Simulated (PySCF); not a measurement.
# CaCl (calcium monochloride): levels of theory compared

We compute a comparison of 6 runs (UHF/3-21G, UB2PLYP/cc-pVTZ, UCAM-B3LYP/cc-pVTZ, UM06-2X/cc-pVTZ, USVWN5/cc-pVTZ, UTPSS/cc-pVTZ) of CaCl (calcium monochloride). Input form: a Python script.

The calculation is run with PySCF 2.14.0.

1 further run of the same task is left out (set aside as unsound or not needed).

### 1 The system as given

CaCl: 2 atoms, total charge 0, spin state doublet. SMILES: `[Cl][Ca]`. The Cl1–Ca2 distance was set to 3.645 Å, away from the relaxed value.

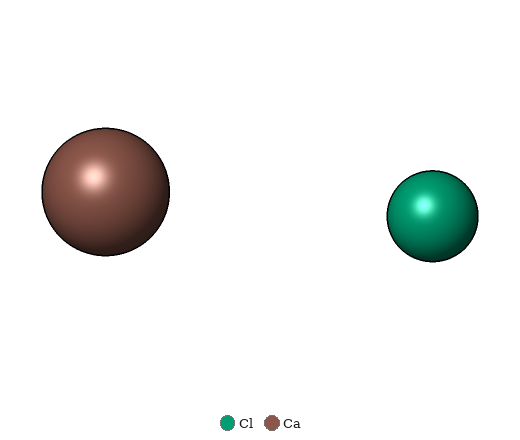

Viewed from a chosen angle; chlorine teal, calcium brown.

### 2 The energy at UHF/3-21G (run 1)

File input.xyz:

```xyz
2

Cl     0.000000     0.000000    -1.247660
Ca     0.000000     0.000000     2.397140
```

File job.py:

```python
from pyscf import gto, scf

mol = gto.M(
    atom='input.xyz',
    charge=0,
    spin=1,
    basis='3-21g',
    max_memory=1860,
    verbose=4,
)

hf = scf.UHF(mol)
hf.conv_tol = 1e-10
hf.kernel()
if not hf.converged:
    hf = hf.newton().run(hf.mo_coeff, hf.mo_occ)

e_final = hf.e_tot
print('E = %.10f Eh' % e_final)
```

Launch:

```
OMP_NUM_THREADS=1 python job.py
```

The program printed:

```text
PySCF version 2.14.0

[... 78 lines left out ...]
converged SCF energy = -1130.75074927884  <S^2> = 0.75073291  2S+1 = 2.0007328
E = -1130.7507492788 Eh
```

Run time: 0.73 s. Hardware: 1 thread of Arm Neoverse V1, shared host; peak memory 0.1 GiB.

### 3 The energy at UB2PLYP/cc-pVTZ (run 2)

File mol.xyz:

```xyz
2

Cl     0.000000     0.000000    -1.247660
Ca     0.000000     0.000000     2.397140
```

File calc.py:

```python
from pyscf import gto, dft, mp

system = gto.M(
    atom='mol.xyz',
    max_memory=1860,
    spin=1,
    verbose=3,
    charge=0,
    basis='cc-pvtz',
)

myscf = dft.UKS(system, xc='0.53*HF + 0.47*B88, 0.73*LYP')
myscf.grids.level = 5
myscf.conv_tol = 1e-10
myscf.kernel()
if not myscf.converged:
    myscf = myscf.newton().run(myscf.mo_coeff, myscf.mo_occ)

pt = mp.MP2(myscf, frozen=10).run()
e_tot = myscf.e_tot + 0.27 * pt.e_corr
print('PT2 part  %.8f' % (0.27 * pt.e_corr))
print(f'total energy: {e_tot:.8f} hartree')
```

Launch:

```
OMP_NUM_THREADS=1 python calc.py
```

The program printed:

```text
WARN: HOMO -0.162731582297012 >= LUMO -0.162731582297011

converged SCF energy = -1137.41205050607  <S^2> = 0.7516417  2S+1 = 2.001641
E(UMP2) = -1137.84888322753  E_corr = -0.436832721459153
E(SCS-UMP2) = -1137.83134172169  E_corr = -0.419291215621487
PT2 part  -0.11794483
total energy: -1137.52999534 hartree
```

Wall time 13 s (1 thread of Arm Neoverse V1, shared host); peak memory 0.36 GiB.

Run 3 isn't shown in full; the table further down has it.

### 4 A single-point energy at UM06-2X/cc-pVTZ (run 4)

File run.py:

```python
from pyscf import gto, dft

system = gto.Mole()
system.atom = 'Cl -0.000000 0.000000 -1.247660; Ca 0.000000 -0.000000 2.397140'
system.charge = 0
system.basis = 'cc-pvtz'
system.verbose = 3
system.spin = 1
system.max_memory = 1860
system.build()

mf = dft.UKS(system, xc='m06-2x')
mf.conv_tol = 1e-10
mf.grids.level = 5
mf.kernel()
if not mf.converged:
    mf = mf.newton().run(mf.mo_coeff, mf.mo_occ)

e_final = mf.e_tot
print('Final energy', e_final)
```

Launch:

```
OMP_NUM_THREADS=1 python run.py
```

The program printed:

```text
WARN: HOMO -0.177702261026096 >= LUMO -0.177702261026095

converged SCF energy = -1137.79462012009  <S^2> = 0.75464396  2S+1 = 2.0046386
Final energy -1137.7946201200875
```

Run time: 29 s. Hardware: 1 thread of Arm Neoverse V1, shared host; peak memory 0.4 GiB.

Run 5 isn't shown in full; the table further down has it.

### 5 A single-point energy at UTPSS/cc-pVTZ (run 6)

Changes to mol.xyz since step 3:

```diff
@@ -1,3 +1,3 @@
 2
-
+CaCl
 Cl     0.000000     0.000000    -1.247660
```

File job.py:

```python
from pyscf import gto, dft

molecule = gto.M(
    atom='mol.xyz',
    basis='cc-pvtz',
    max_memory=1860,
    verbose=3,
    spin=1,
)

calc0 = dft.UKS(molecule)
calc0.xc = 'tpss'
calc0.conv_tol = 1e-10
calc0.grids.level = 5
calc0.kernel()
if not calc0.converged:
    calc0 = calc0.newton().run(calc0.mo_coeff, calc0.mo_occ)

e_tot = calc0.e_tot
print(f'total energy: {e_tot:.8f} hartree')
```

Launch:

```
OMP_NUM_THREADS=1 python job.py
```

The program printed:

```text
WARN: HOMO -0.13411639785064 >= LUMO -0.134116397850642

WARN: HOMO -0.114714982040998 >= LUMO -0.114605197173197

converged SCF energy = -1137.8515962559  <S^2> = 0.75080218  2S+1 = 2.000802
total energy: -1137.85159626 hartree
```

Run time: 29 s. Hardware: 1 thread of Arm Neoverse V1, shared host; peak memory 0.4 GiB.

### 6 Overview of the runs

| run | level | frozen core orbitals | integration grid | energy (Eh) | dipole moment (D) | HOMO energy (eV) | LUMO energy (eV) | wall time |
| --- | --- | --- | --- | --- | --- | --- | --- | --- |
| 1 | UHF/3-21G | – | – | -1130.750749 | 11.49 | -7.28 | -1.09 | 0.73 s |
| 2 | UB2PLYP/cc-pVTZ | 10 | 5 | -1137.529995 | 11.07 | -6.20 | -2.70 | 13 s |
| 3 | UCAM-B3LYP/cc-pVTZ | – | 5 | -1137.853683 | 10.96 | -6.58 | -2.94 | 26 s |
| 4 | UM06-2X/cc-pVTZ | – | 5 | -1137.794620 | 10.41 | -6.40 | -4.56 | 29 s |
| 5 | USVWN5/cc-pVTZ | – | 5 | -1134.483756 | 9.87 | -4.88 | -4.16 | 8.4 s |
| 6 | UTPSS/cc-pVTZ | – | 5 | -1137.851596 | 9.56 | -4.82 | -4.30 | 29 s |

### 7 What came out

| quantity | value |
| --- | --- |
| run 6: total energy | -1137.85160 Eh |
| run 6: dipole moment | 9.56 D |
| run 6: HOMO energy (highest over α and β) | -4.82 eV |
| run 6: LUMO energy (lowest over α and β) | -4.30 eV |
| run 6: ⟨S²⟩ | 0.751 |

What this shows: The dipole moment (its size) runs from 9.56 D (UTPSS/cc-pVTZ) to 11.49 D (UHF/3-21G). The two ends differ in method and basis. Totals of different functionals can't be ranked against each other. All runs together took 1.7 min, the longest 29 s.
